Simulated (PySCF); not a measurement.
ZnBH3F2: frequency calculation

System: ZnBH3F2.
Method: PBE0-D3(BJ)/def2-SVPD harmonic vibrations by differences of gradients, gas phase (PySCF 2.14.0).

The geometry comes from this level: PBE0-D3(BJ)/def2-SVPD.

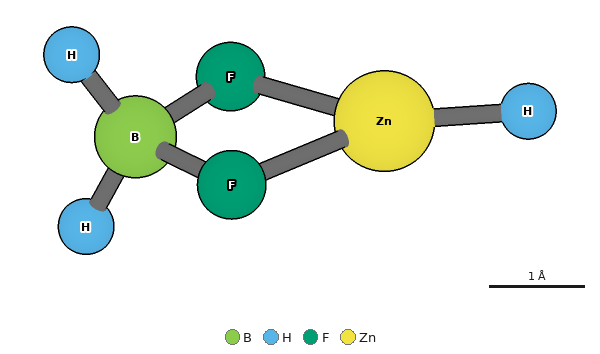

*The structure (ball-and-stick view, seen at a tilt). Sticks mark near contacts.*

**Key numbers**

```csv
quantity,value
outcome,converged
total energy,−2004.935815 hartree
hardware,"1 CPU thread, shared host"
wall time,3.9 min
peak memory,0.63 GiB
```

**The input**
```
{"job": {"kind": "irdft", "xc": "PBE0", "basis": "def2-SVPD", "disp": "d3bj", "grid": 2}, "charge": 0, "multiplicity": 1, "parts": [{"atoms": "0-3", "charge": 0, "multiplicity": 1}, {"atoms": "4-6", "charge": 0, "multiplicity": 1}]}
B      1.044094     0.696623     1.461697
H      0.652388    -0.051508     2.324861
H      1.055321     1.891424     1.638374
H      2.359398    -0.848861    -2.153797
F      0.312916     0.392574     0.168648
Zn     1.868400    -0.282390    -0.832854
F      2.409916     0.247156     0.992063
```

The first line tells a small driver script what to run in PySCF; the rest is the geometry in Å.

Launched with:
```bash
OMP_NUM_THREADS=1 python <driver script> task.json out
```

**Output**
```
coarse grid: 30640 points
cycle   1  E = -2004.8600095542  dE = -2.665e-01  |g| = 7.021e-01  |ddm| = 3.016e+00
cycle   2  E = -2004.7786940886  dE =  8.132e-02  |g| = 1.048e+00  |ddm| = 1.890e+00
cycle   3  E = -2004.9354264949  dE = -1.567e-01  |g| = 4.080e-02  |ddm| = 1.024e+00
cycle   4  E = -2004.9356487135  dE = -2.222e-04  |g| = 3.052e-02  |ddm| = 9.565e-02
cycle   5  E = -2004.9357773961  dE = -1.287e-04  |g| = 5.139e-03  |ddm| = 3.099e-02
cycle   6  E = -2004.9357812300  dE = -3.834e-06  |g| = 4.067e-04  |ddm| = 5.315e-03
final grid: 63576 points
cycle   7  E = -2004.9358150585  dE = -8.380e-08  |g| = 3.527e-04  |ddm| = 1.987e-03
cycle   8  E = -2004.9358150467  dE =  1.180e-08  |g| = 4.712e-04  |ddm| = 7.377e-04
cycle   9  E = -2004.9358150751  dE = -2.843e-08  |g| = 5.075e-05  |ddm| = 4.586e-04
cycle  10  E = -2004.9358150756  dE = -4.256e-10  |g| = 8.629e-06  |ddm| = 6.358e-05
```

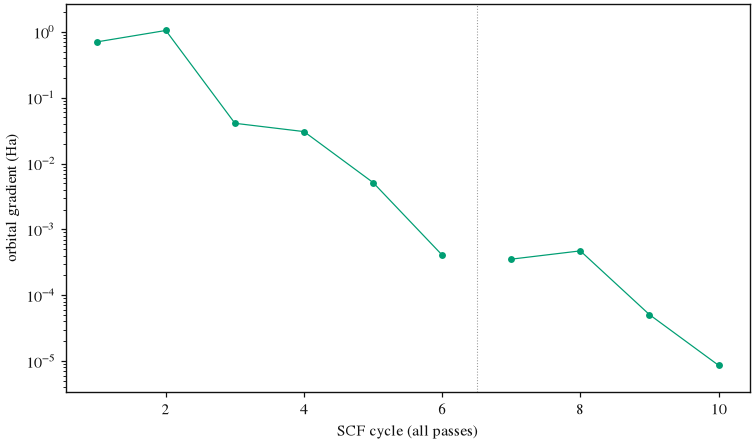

*Convergence of the self-consistent field: orbital gradient against the SCF cycle. The dotted line marks the change from a coarse to the final integration grid.*

The first 6 cycles use a coarse grid, the final grid takes over at cycle 7, and the field converges after 10 cycles in all.

```
converged SCF energy = -2004.9358150756

mode    cm-1     km/mol
  1     115.6      0.36
  2     250.6     29.97
  3     345.8     44.46
  4     399.1     98.23
  5     408.6     31.00
  6     548.3     24.27
  7     681.9    142.82
  8     805.7    158.27
  9     907.5      0.01
 10     956.7     49.59
 11    1142.5     86.71
 12    1211.7     70.95
 13    1981.4     50.34
 14    2561.2    125.33
 15    2651.2    187.11
```

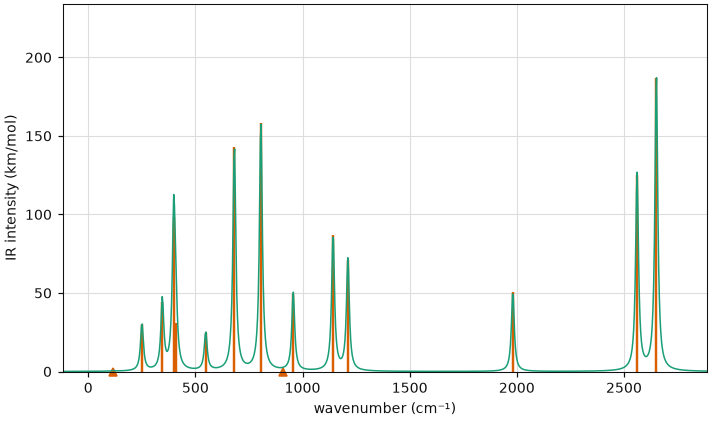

*Harmonic infrared spectrum, unscaled: sticks (degenerate modes added up, dark ones marked on the axis) with a Lorentzian envelope of 16 cm⁻¹ full width, scaled to the tallest stick.*

15 modes from 116 to 2651 cm⁻¹, none imaginary. The strongest line is at 2651 cm⁻¹ (187 km/mol). All modes, in cm⁻¹ (km/mol): 116 (0.4), 251 (30), 346 (44), 399 (98), 409 (31), 548 (24), 682 (143), 806 (158), 908 (0.0), 957 (50), 1142 (87), 1212 (71), 1981 (50), 2561 (125), 2651 (187).

Hardware: one thread of Arm Neoverse V2. The machine was shared with other jobs.
